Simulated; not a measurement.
# Work function of V₂NO₂ MXene monolayer

V₂NO₂ MXene monolayer between vacuum on both sides (PBE-D3(BJ), 18 × 18 k-points in the plane). The curve is the electrostatic potential energy of an electron, averaged over planes parallel to the surface; zero is the Fermi level.

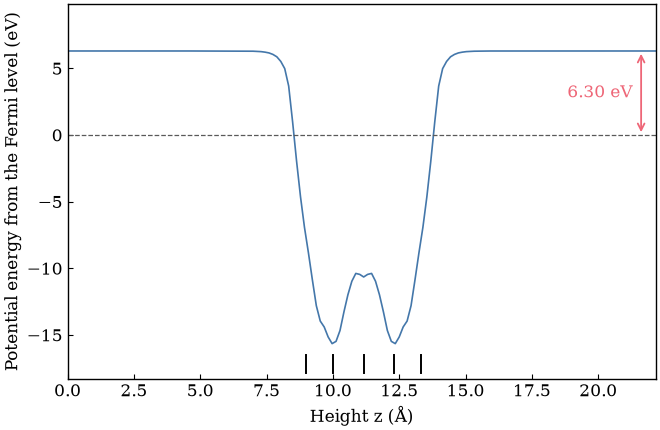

Away from the layers the potential is flat, and its height above the Fermi level is the work function: 6.30 eV on both faces. The ticks at the foot mark the five atomic layers, 4.3 Å from the first to the last. Near the atoms the curve depends on how their cores are smoothed; only its flat parts count here. The sheet is a model: the run doesn't tell whether it can be made.

Unless a measurement is named, the values are calculated.

Cost of the run (SCF, bands and DOS, PBE-D3(BJ), spin-polarised, V2NO2, 5 atoms, k-mesh 18×18×1, cutoff 420 eV): 3.6 min of wall time on 2 threads of Arm Neoverse V1, shared host.
